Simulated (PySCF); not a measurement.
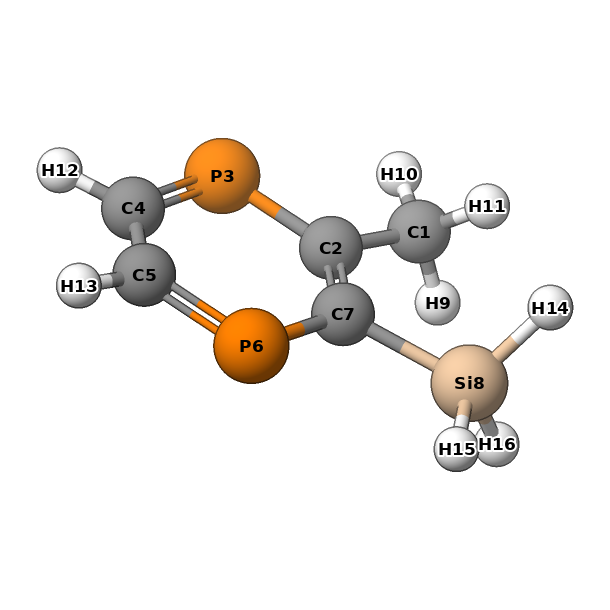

Computed geometry: GFN2-xTB optimisation. No frequency run is at hand to confirm it as a minimum.

Which atoms are bonded, and how long are the bonds?

```tsv
bond	length (Å)	order
C1–C2	1.506	single
C1–H9	1.090	single
C1–H10	1.090	single
C1–H11	1.089	single
C2–P3	1.756	aromatic
C2–C7	1.379	aromatic
P3–C4	1.734	aromatic
C4–C5	1.370	aromatic
C4–H12	1.087	single
C5–P6	1.735	aromatic
C5–H13	1.087	single
P6–C7	1.753	aromatic
C7–Si8	1.903	single
Si8–H14	1.467	single
Si8–H15	1.462	single
Si8–H16	1.466	single
```

Cost: the TDDFT B3LYP/def2-SVPD run behind this (16 atoms in its input) needed 2.5 min on one thread (processor not recorded).
